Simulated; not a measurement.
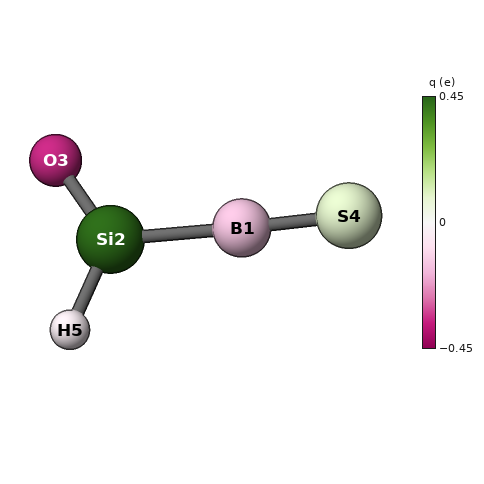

Atoms are coloured by their Mulliken charges. The computed structure is the end point of a PBE-D4/def2-SVP optimisation. No frequency run is at hand to confirm it as a minimum. Level of theory: RKS PBE-D4/def2-SVP.

Give the Mulliken charges atom by atom.

| atom | value (e) |
| --- | --- |
| B1 | −0.14 |
| Si2 | 0.43 |
| O3 | −0.34 |
| S4 | 0.09 |
| H5 | −0.03 |

Mulliken values depend strongly on the basis set and can even reverse the polarity of a bond.

The run behind this (5 atoms in its input) took 43 s (wall time) on 2 threads of Intel Xeon at 2.7 GHz. The host was shared with other jobs. The program was a development build.
